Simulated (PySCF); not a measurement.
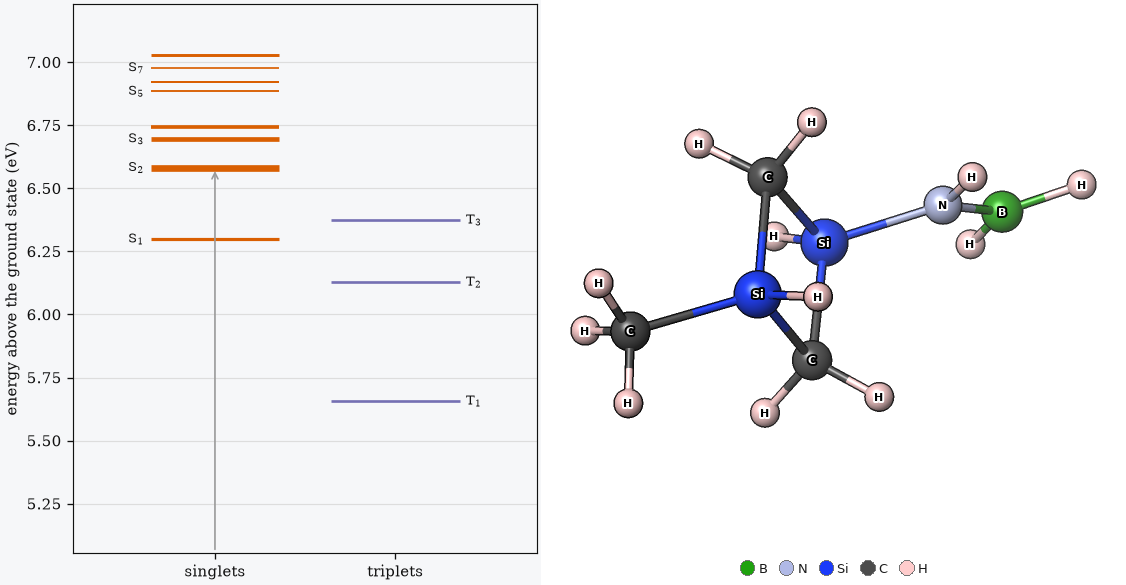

State diagram of C₃H₁₂BNSi₂, SMILES BN[Si@H]1C[Si@H](C)C1. Vertical TDDFT excitations, B3LYP/def2-SVPD in PySCF, at a GFN2-xTB geometry (no frequency check), gas phase. Triplets in the Tamm-Dancoff approximation; only the lowest 8 singlets and 3 triplets were computed. Thicker singlet lines are brighter; the arrow marks the brightest. S0, at zero, lies below the range drawn.

What character does the calculation give T1?

Mainly HOMO → LUMO (60 %).

What is the vertical gap between S1 and T1?

0.64 eV: S1 at 6.30 eV, T1 at 5.66 eV.

What are the energy, strength and character of the state that the arrow marks?

S2 at 6.58 eV (188 nm), f = 0.109, mainly HOMO−1 → LUMO (68 %).

Note: the tight-binding geometry is rougher than a DFT one and adds to the error; one conformer of a flexible molecule; core orbitals are frozen in the response.

Run time: the TDDFT B3LYP/def2-SVPD run behind this (19 atoms in its input) took 95 s on one thread of Arm Neoverse N1, with a peak memory of 0.92 GiB. The host was shared with other jobs.
